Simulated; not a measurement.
C3H7O (SMILES CC(C)=[OH+]) (charge +1)

Input

```
crystal:
  periodic: [false, false, false]
  atoms:
    - {symbol: C, position_ang: [-0.409425, 1.164346, -0.683962]}
    - {symbol: C, position_ang: [-0.158242, -0.199036, -0.240050]}
    - {symbol: C, position_ang: [0.606763, -0.519109, 0.971982]}
    - {symbol: O, position_ang: [-0.641333, -1.124330, -0.966220]}
    - {symbol: H, position_ang: [-0.991925, 1.207501, -1.600824]}
    - {symbol: H, position_ang: [-0.910741, 1.705204, 0.129511]}
    - {symbol: H, position_ang: [0.557154, 1.671112, -0.804932]}
    - {symbol: H, position_ang: [0.946383, 0.375344, 1.488138]}
    - {symbol: H, position_ang: [1.473075, -1.136114, 0.702295]}
    - {symbol: H, position_ang: [-0.014437, -1.119019, 1.648508]}
    - {symbol: H, position_ang: [-0.457291, -2.025888, -0.644446]}
basis:
  gaussian: {orbitals: def2-TZVPP}
total_charge: 1
hamiltonian: {xc: pbe0, dispersion: d4}
output: {orbitals: {seedname: orbitals}}
```

Command:

```sh
dft run in.yaml --threads 2 --pin off --events-out ev --progress --plain --max-ram 32768MiB --backend cpu
```

Geometry: PBE0-D4/def2-TZVP.

All numbers below come from an electronic-structure code, RKS PBE0-D4/def2-TZVPP.

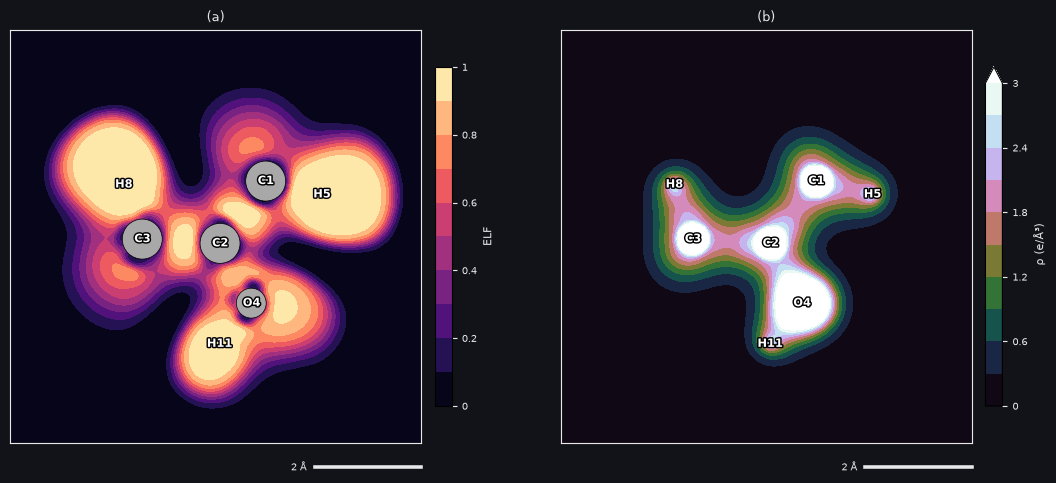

Figure 1. (a) ELF; (b) electron density on the plane of atoms C2, C1 and H5. Grey discs cover the atomic cores in the ELF map.

Question: What do the fields say about this system?

Answer: The plane passes through C, O and H nuclei.
C–O (1.27 Å): ρ at the midpoint is about 2.9 e/Å³; the ELF peaks at about 0.90 between the atoms, as expected for a polar covalent bond.
C–C (1.46 Å): ρ at the midpoint is about 1.9 e/Å³; the ELF peaks at about 1 between the atoms; localised, covalent bonding.
O–H (0.97 Å): ρ at the midpoint is about 3.9 e/Å³; the ELF climbs to about 1 towards the hydrogen, as it does in any bond to H (a covalent bond by its length).
C–H (1.09 Å): ρ at the midpoint is about 2.1 e/Å³; the ELF climbs to about 1 towards the hydrogen (a covalent bond by its length).
The ELF also peaks beside O4, away from the bonds: lone-pair regions.

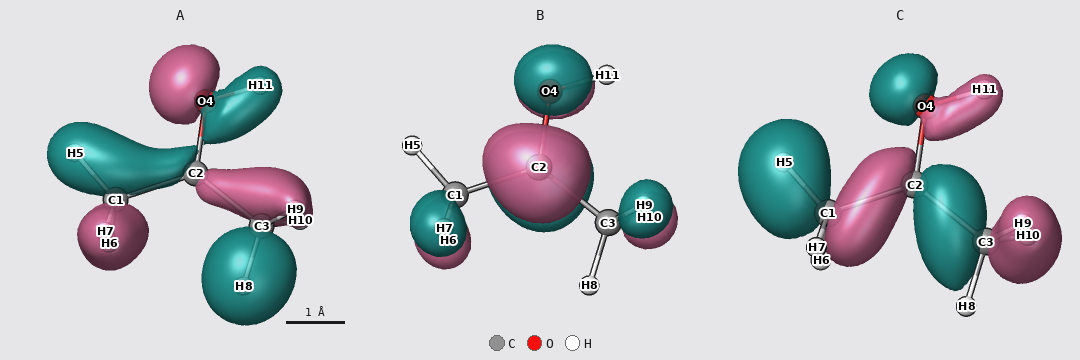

Figure 2. Three frontier orbitals at ±0.15 Å⁻³ᐟ² (teal and pink are the two phases), in no order.

Question: Which picture is the HOMO−1, the HOMO and the LUMO?

Answer: A is the HOMO−1 (−16.87 eV). Its weight (Hirshfeld) is mainly on O4 (about 25 %), C3 (about 20 %), C1 (about 15 %), H8 (about 15 %) and C2 (about 5 %). C is the HOMO (−16.50 eV). By Hirshfeld shares it lies mainly on C1 (about 25 %), C3 (about 20 %), C2 (about 20 %), H5 (about 10 %) and O4 (about 10 %). B is the LUMO (−7.90 eV). By Hirshfeld shares it lies mainly on C2 (about 45 %), O4 (about 20 %), C1 (about 10 %) and C3 (about 10 %).

Question: What is the HOMO–LUMO gap?

Answer: 8.60 eV between the orbital energies.

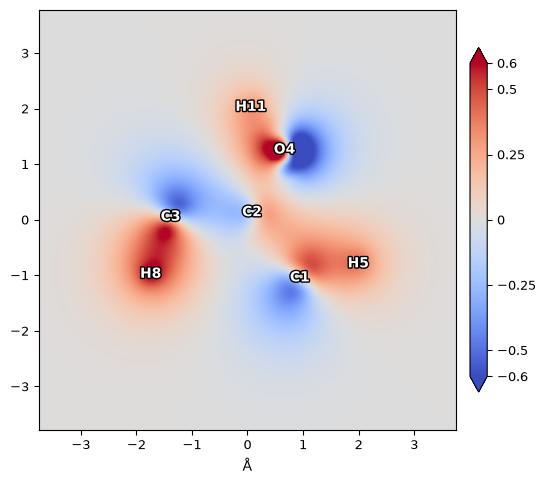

Figure 3. The HOMO−1 on the plane of atoms C1, C2 and O4 (values in Å⁻³ᐟ²; the overall sign is arbitrary).

Question: What is the character of this orbital?

Answer: Its weight (Hirshfeld) is mainly on O4 (about 25 %), C3 (about 20 %), C1 (about 15 %), H8 (about 15 %) and C2 (about 5 %). Its energy is −16.87 eV.

Run time: the PBE0-D4/def2-TZVPP single point behind this (11 atoms in its input) took 15 s of wall time on 2 threads (processor not recorded). The program was a development build.
